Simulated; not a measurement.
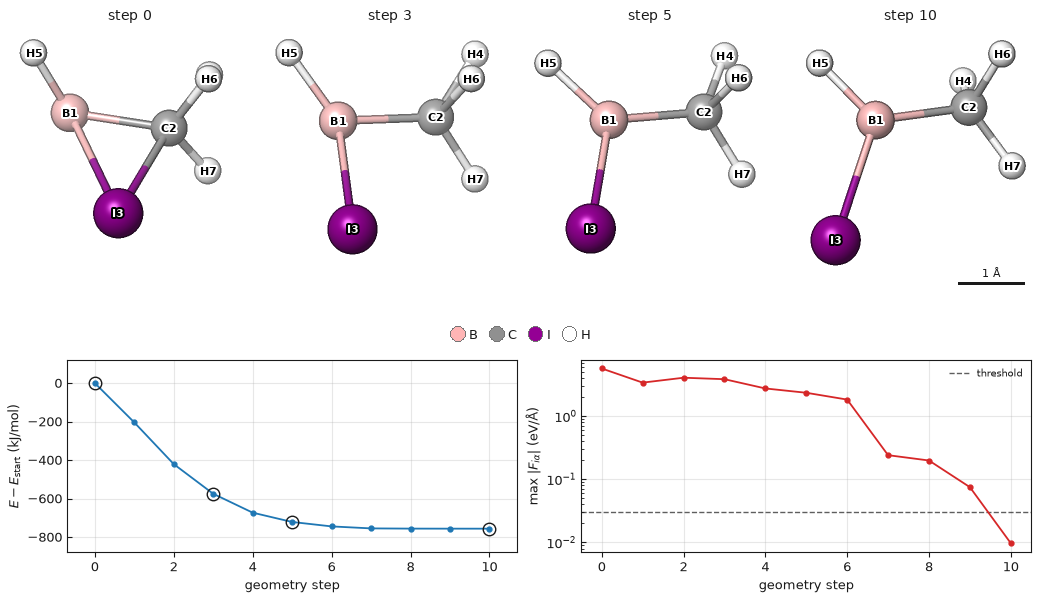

Frames of a relaxation of CH$_{4}$BI, marked on the history of the run. Style: ball-and-stick. Shown at a tilt.

Level of theory: RKS PBE-D4/def2-SVP. Set-up: force threshold 0.03 eV/Å; at most 250 steps.

### Describe the path.

After 10 geometry steps the energy has fallen by 756.7 kJ/mol. The largest force component goes from 5.7 to 0.0097 eV/Å. The largest move after the best rigid fit is that of I3, 1.06 Å. By element the largest moves are I 1.06 Å, H 0.98 Å, B 0.81 Å, C 0.47 Å. Some distances before and after: C2–I3 2.183 → 3.251 Å, H4–H6 0.816 → 1.762 Å, B1–I3 2.503 → 2.141 Å, C2–H4 1.060 → 1.113 Å. Among the angles between lasting bonds that change: C2–B1–I3 59.8° → 122.3°, H4–C2–H6 44.7° → 104.5°, H4–C2–H7 88.3° → 109.6°. From step 0 to 3: H4 moves most (0.52 Å), energy −575.4 kJ/mol. From step 3 to 5: I3 moves most (0.35 Å), energy −146.6 kJ/mol. From step 5 to 10: H4 moves most (0.49 Å), energy −34.8 kJ/mol.

Timing: the run behind this (7 atoms in its input) took 15 s (wall time) on 2 threads of Arm Neoverse V1. The command was `dft run in.yaml --threads 2 --pin off --events-out ev --progress --plain --max-ram 4352MiB`. The host was shared, so the time is rough. The program was a development build.
